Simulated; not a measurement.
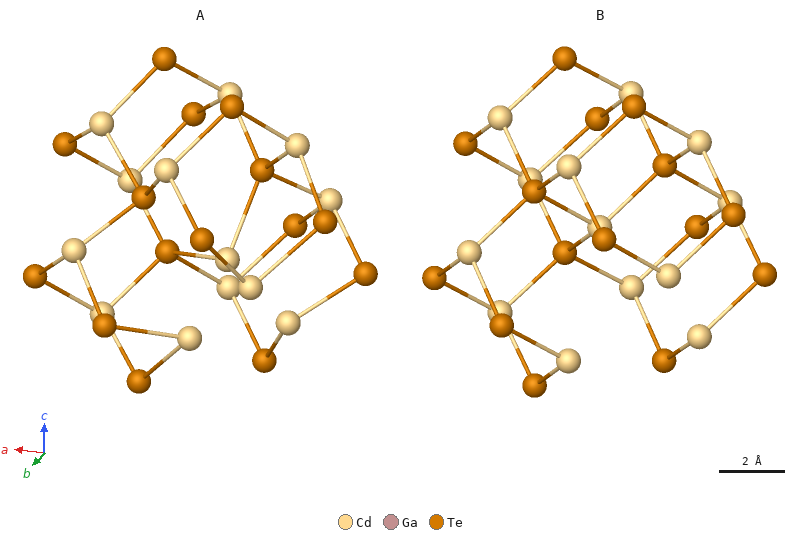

Two geometries of a defect cell of composition Cd$_{31}$GaTe$_{31}$ (cell charge −1), drawn at one scale. One is the start of a relaxation, the other its converged end. A ball-and-stick model of the atoms within 5.8 Å of the atom that moves most (axes of the cell of the calculation (origin shifted)), seen from a free direction.

These are results of DFT, PBEsol, PAW, plane waves, not measurements. Settings: plane-wave cutoff 420 eV; k-point mesh 1 × 1 × 1; mesh shifted by (0.25, 0.25, 0.25); no spin polarisation; atoms relaxed in a fixed cell; force threshold 0.03 eV/Å; at most 80 steps.

### Which one is relaxed?

Structure A is the relaxed one. A Cd atom moves most: 1.32 Å along [−1 0 −1]. Largest moves by element: Cd 1.32 Å, Te 0.40 Å, Ga 0.05 Å. The cell stays as it was. Among the contacts that change: Cd–Cd 4.613 → 2.749 Å, Cd–Cd 4.609 → 2.796 Å, Cd–Te 2.817 → 3.549 Å, Cd–Te 2.789 → 3.346 Å. Among the angles between lasting bonds that change: Cd–Te–Cd 108.4° → 133.2°, Cd–Te–Cd 109.9° → 133.5°, Cd–Te–Cd 108.4° → 90.8°. After 15 accepted moves (17 points after the start) the energy has fallen by 1.840 eV per cell of the calculation. Largest force component: 0.39 eV/Å at the start, 0.02 eV/Å at the end. The line search rejected the trial step at point 13 of the run. 1 step only repeated the SCF at the same geometry.

Limits of the set-up: the cell is charged, on a uniform background, and energies carry no finite-size correction.

Cost: the PBEsol relaxation behind this (63 atoms in its input) took 50 s of wall time on one NVIDIA H100 GPU, with 4 threads of AMD EPYC 7R13. Command: `dft run in.yaml --threads 4 --pin off --max-ram 42750MiB --runs-dir r --events-out ev --progress --plain --backend cuda --devices 0, --max-vram 37GiB`. The host was shared, so the time is rough. The program was a development build.
